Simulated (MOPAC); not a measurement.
# AlCl3 (aluminium trichloride (monomer)): PM7

Aim: the vertical ionisation energy of AlCl3 (aluminium trichloride (monomer)) at PM7, from 2 runs. 

Program for the calculation: MOPAC 23.2.5.

3 further runs of the same task are left out: 2 that didn't finish, 1 set aside as unsound or not needed.

## Step 1: The structure to begin with

AlCl3 has 4 atoms, charge 0, and is taken as a singlet. SMILES: `[Cl][Al]([Cl])[Cl]`. Geometry: optimised at PM7.

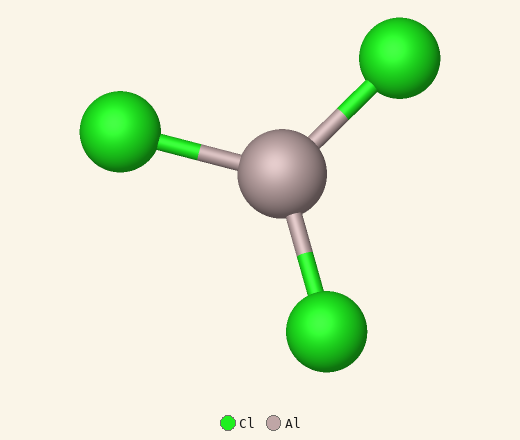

The structure, seen from a chosen angle (chlorine green, aluminium light grey).

## Step 2: The harmonic vibrations at PM7

mol.mop

```
PM7 FORCE THERMO(200,600,200) AUX(PRECISION=6) THREADS=1
job AlCl3

Cl    -1.096987 1    -0.103057 1     1.656226 1
Al     0.009137 1     0.002518 1    -0.004773 1
Cl     1.674408 1    -1.090156 1    -0.167451 1
Cl    -0.550593 1     1.201191 1    -1.502615 1
```

Launch:

```
mopac mol.mop
```

mol.out:

```text
MOPAC v23.2.5
PM7 CALCULATION RESULTS
[...]
           Empirical Formula: Cl3 Al  =     4 atoms
      MOLECULAR POINT GROUP   :   D3h
[...]
 DIPOLE           X         Y         Z       TOTAL
 POINT-CHG.     0.001     0.001     0.000     0.001
 HYBRID         0.001     0.000     0.000     0.001
 SUM            0.002     0.001     0.000     0.002
          GRADIENT NORM =   0.03427
[...]
          ZERO POINT ENERGY       3.372 KCAL/MOL
[...]
 FREQUENCY           121.35         Al2 -- Cl4         +45.0% (181.0%)      0.0%
[...]
 FREQUENCY           195.06         Al2 -- Cl3         +33.3% ( 86.5%)      0.0%
[...]
 FREQUENCY           507.23         Al2 -- Cl4         +33.3% ( 51.4%)    100.0%
[...]
 FREQUENCY           706.85         Al2 -- Cl3         +39.8% ( 86.3%)     91.6%
[...]
   TEMP. (K)   PARTITION FUNCTION   H.O.F.    ENTHALPY  HEAT CAPACITY ENTROPY
                                   KCAL/MOL   CAL/MOLE    CAL/K/MOL  CAL/K/MOL
 298.00  VIB.     0.9759D+01                  1502.4304     8.5736     9.5690
         ROT.     0.5569D+05                   888.2803     2.9808    24.6959
         INT.     0.5434D+06                  2390.7107    11.5545    34.2649
         TRA.     0.1489D+28                  1480.4672     4.9680    40.5735
         TOT.                     -141.693    3871.1779    16.5225    74.8384
 200.00  VIB.     0.4065D+01                   743.4584     6.7919     6.5043
         ROT.     0.3062D+05                   596.1613     2.9808    23.5072
[...]
           FORCE CONSTANT IN CARTESIAN COORDINATES (Millidynes/A)
    ATOM   CHEMICAL       X               Y               Z
   NUMBER   SYMBOL  FORCE CONSTANT  FORCE CONSTANT  FORCE CONSTANT
      1      Cl        4.261270        0.123392        0.054107
      2      Al        5.215032        5.215032        0.482459
      3      Cl        1.158244        3.226418        0.054107
      4      Cl        1.157479        3.227183        0.054107
[...]
 * JOB ENDED NORMALLY *
[...]
```

It took 0.97 s on 1 thread of AMD EPYC 7R43 (Zen 3), shared host.

## Step 3: The doublet cation: a single-point energy at PM7

calc.mop

```
DOUBLET UHF DISP 1SCF CHARGE=1 PM7 THREADS=1 AUX(PRECISION=6)
AlCl3 energy

Cl    -1.096987 +1    -0.103057 +1     1.656226 +1
Al     0.009137 +1     0.002518 +1    -0.004773 +1
Cl     1.674408 +1    -1.090156 +1    -0.167451 +1
Cl    -0.550593 +1     1.201191 +1    -1.502615 +1
```

Launch:

```
mopac calc.mop
```

calc.out:

```text
MOPAC v23.2.5
PM7 CALCULATION RESULTS
[...]
           Empirical Formula: Cl3 Al  =     4 atoms
      MOLECULAR POINT GROUP   :   D3h
[...]
     SCF FIELD WAS ACHIEVED
[...]
                              SUM =        108.42555 KCAL/MOL = FINAL HEAT OF FORMATION
          TOTAL ENERGY            =       -860.35109 EV
          ELECTRONIC ENERGY       =      -1844.84190 EV
          CORE-CORE REPULSION     =        984.49080 EV
          COSMO AREA              =        126.92 SQUARE ANGSTROMS
          COSMO VOLUME            =        116.96 CUBIC ANGSTROMS
          IONIZATION POTENTIAL    =         16.300271 EV
          ALPHA SOMO LUMO (EV)    =        -16.300 -6.042
          BETA  SOMO LUMO (EV)    =        -17.557-10.646
          NO. OF ALPHA ELECTRONS  =         12
          NO. OF BETA  ELECTRONS  =         11
          MOLECULAR WEIGHT        =        133.3405         POINT GROUP:  D3h
[...]
                             CARTESIAN COORDINATES
   1   Cl       -1.096987000    -0.103057000     1.656226000
   2   Al        0.009137000     0.002518000    -0.004773000
   3   Cl        1.674408000    -1.090156000    -0.167451000
   4   Cl       -0.550593000     1.201191000    -1.502615000
           Empirical Formula: Cl3 Al  =     4 atoms
      MOLECULAR POINT GROUP   :   D3h
[...]
              NET ATOMIC CHARGES AND DIPOLE CONTRIBUTIONS
  ATOM NO.   TYPE          CHARGE      No. of ELECS.   s-Pop       p-Pop       d-Pop
    1         Cl           0.376447        6.6236     1.95212     4.66931     0.00213
    2         Al          -0.128951        3.1290     0.25659     2.01097     0.86139
    3         Cl           0.376182        6.6238     1.95211     4.66958     0.00213
    4         Cl           0.376322        6.6237     1.95212     4.66943     0.00213
 DIPOLE           X         Y         Z       TOTAL
 POINT-CHG.    -0.002     0.001     0.001     0.003
 HYBRID         0.001    -0.001    -0.001     0.001
 SUM           -0.001     0.000     0.001     0.002
[...]
                    (S**2)  =    0.767114
[...]
 * JOB ENDED NORMALLY *
[...]
```

Wall time 1.6 s (1 thread of AMD EPYC 7R43 (Zen 3), shared host).

## Step 4: What came out

At PM7:

| quantity | value |
| --- | --- |
| run 2, PM7: heat of formation | -141.7 kcal/mol |
| doublet cation: total energy | -31.61732 Eh |
| doublet cation: HOMO energy (over α and β) | -16.30 eV |
| doublet cation: dispersion energy | -1.14 kJ/mol |
| doublet cation: heat of formation | 108.4 kcal/mol |
| doublet cation: ⟨S²⟩ | 0.767 |
| vertical ionisation energy (to the doublet cation) | 10.846 eV |

In words: Removing an electron at fixed nuclei costs 10.85 eV (1046 kJ/mol).
